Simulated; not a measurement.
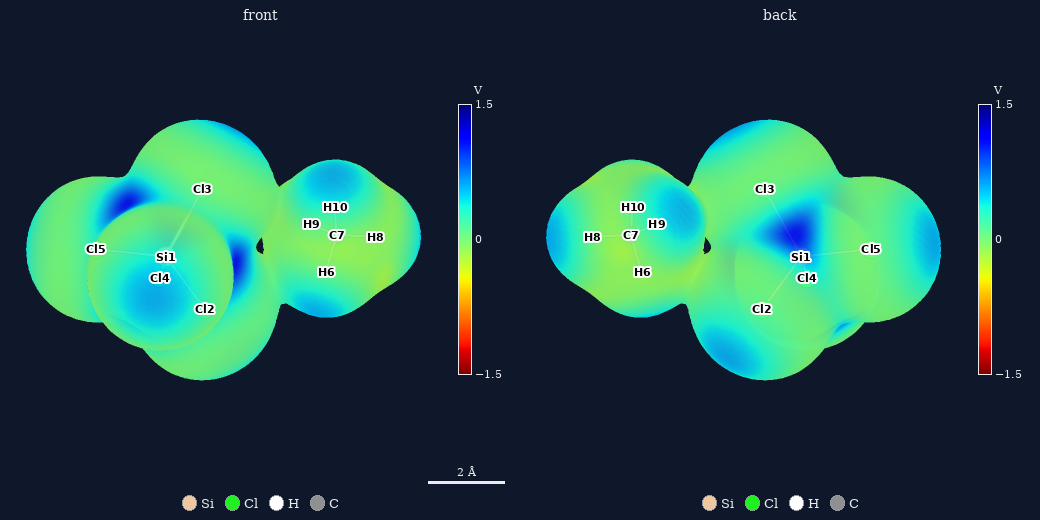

Figure. Cl4Si···CH4. The electrostatic potential painted on the density surface at 0.002 e/bohr³, seen from the front and from behind; the colour scale runs from red (negative) to blue (positive).

The reactant side of a reaction path; geometry: PBE0-D4/def2-TZVP.

The calculation used RKS PBE0-D4/def2-TZVPP.

The calculation's input:

```
crystal:
  periodic: [false, false, false]
  atoms:
    - {symbol: Si, position_ang: [-1.753252, 0.701821, -1.365151]}
    - {symbol: Cl, position_ang: [-1.991792, -0.768178, 0.001845]}
    - {symbol: Cl, position_ang: [0.213016, 0.944169, -1.764449]}
    - {symbol: Cl, position_ang: [-2.510077, 2.428552, -0.635624]}
    - {symbol: Cl, position_ang: [-2.728304, 0.202831, -3.064404]}
    - {symbol: H, position_ang: [0.791985, -0.543338, 1.850832]}
    - {symbol: C, position_ang: [1.754689, -0.702193, 1.366058]}
    - {symbol: H, position_ang: [2.432295, -1.203505, 2.056676]}
    - {symbol: H, position_ang: [1.614667, -1.319395, 0.479219]}
    - {symbol: H, position_ang: [2.176875, 0.259236, 1.075098]}
basis:
  gaussian: {orbitals: def2-TZVPP}
hamiltonian: {xc: pbe0, dispersion: d4}
output: {orbitals: {seedname: orbitals}}
```

Command:

```sh
dft run in.yaml --threads 8 --pin off --events-out ev --progress --plain --max-ram 19148MiB
```

> Which sites attract a positive test charge, and which a negative one?

A positive charge is drawn to the negative regions and a negative charge to the positive ones. The most negative region (about −0.1 V) lies over Cl2 and C7, the most positive (about +1.1 V) over Si1. Cl2 shows a σ-hole: about +0.6 V at the tip opposite its bond, against about 0.0 V on its flanks. Cl3 shows a σ-hole: about +0.6 V at the tip opposite its bond, against about 0.0 V on its flanks. Cl4 shows a σ-hole: about +0.6 V at the tip opposite its bond, against about 0.0 V on its flanks. Cl5 shows a σ-hole: about +0.6 V at the tip opposite its bond, against about 0.0 V on its flanks.

Cost: the PBE0-D4/def2-TZVPP run behind this (10 atoms in its input) took 22 s of wall time on 8 threads of AMD EPYC. The host was shared, and the program was a development build.
